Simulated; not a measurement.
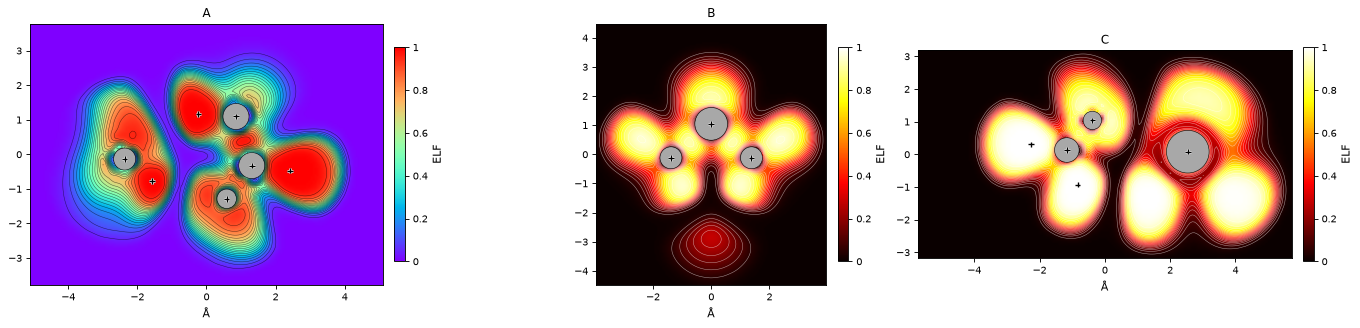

The electron localisation function of 3 systems, each on a plane through atoms (crosses mark nuclei in the plane; grey discs cover the cores).

These are results of RKS PBE0-D4/def2-TZVPPD, not measurements.

System 1: CH2O···H3Sb (SMILES C=O.[SbH3]), the plane of atoms O2, C1 and H4. Geometry: rigid move from PBE0-D4/def2-TZVP; core potentials replace the inner electrons of Sb.

```xyz
8

C     0.0102    0.4785   -1.8569
O     0.2011    1.3108   -1.0178
H    -0.3268   -0.5444   -1.5983
H     0.1612    0.6916   -2.9328
Sb   -0.2294    0.2356    1.8327
H     1.3457   -0.1711    1.3193
H    -0.9350   -0.7873    0.6581
H    -0.2231   -1.0498    2.9693
```

System 2: F···C2H6S (SMILES [F-].CSC) (charge −1), the plane of atoms C2, S3 and C4. Geometry: rigid move from PBE0-D4/def2-TZVPD.

```
atom    x (Å)    y (Å)    z (Å)
   F   0.5587   1.1901  -1.8387
   C   0.7366   0.3369   1.3356
   S  -0.0342  -1.2975   1.3000
   C  -1.0896  -1.1084  -0.1549
   H   0.8019   0.6991   0.2846
   H   1.7303   0.2267   1.7767
   H   0.1524   1.0330   1.9444
   H  -0.5829  -0.3970  -0.8458
   H  -1.2009  -2.0931  -0.6156
   H  -2.0782  -0.7323   0.1238
```

System 3: NH3···C2H4O (SMILES N.CC=O), the plane of atoms C5, C6 and O7. Geometry: PBE0-D4/def2-TZVP.

```yaml
atoms:
  - { symbol: N, position_ang: [0.2172, -0.2913, -2.1457] }
  - { symbol: H, position_ang: [0.1782, 0.4411, -2.8438] }
  - { symbol: H, position_ang: [0.1016, -1.1704, -2.6349] }
  - { symbol: H, position_ang: [-0.5894, -0.1742, -1.5385] }
  - { symbol: C, position_ang: [0.6574, 0.1352, 1.2491] }
  - { symbol: C, position_ang: [-0.8281, 0.2110, 1.3495] }
  - { symbol: O, position_ang: [-1.5917, 0.1264, 0.4229] }
  - { symbol: H, position_ang: [1.0869, 1.0570, 1.6559] }
  - { symbol: H, position_ang: [0.9810, -0.0168, 0.2186] }
  - { symbol: H, position_ang: [1.0157, -0.6768, 1.8907] }
  - { symbol: H, position_ang: [-1.2287, 0.3587, 2.3762] }
```

Match each panel to its system.

Panel A is system 3, NH3···C2H4O: the plane holds N, H, C and O. O7···H4 (2.22 Å): the ELF dips to about 0.05 between them (by its geometry a hydrogen bond between the two molecules, with no shared pair). Panel B is system 2, F···C2H6S: the plane holds C and S. C–S (1.81 Å): the ELF peaks at about 0.90 between the atoms; localised, covalent bonding. Panel C is system 1, CH2O···H3Sb: the plane holds C, O, H and Sb. Sb5···O2 (3.08 Å): the ELF dips to about 0.05 between them.

Timing: 3 timed runs behind this (PBE0-D4/def2-TZVPPD; inputs of 8 to 11 atoms) took 1.4 to 2.9 s of wall time each, on 4 threads of Arm Neoverse V1 or Arm Neoverse V2. Launch command: `dft run in.yaml --threads 4 --pin off --events-out ev --progress --plain --max-ram 9574MiB`. The hosts were shared with other jobs. The program was a development build.
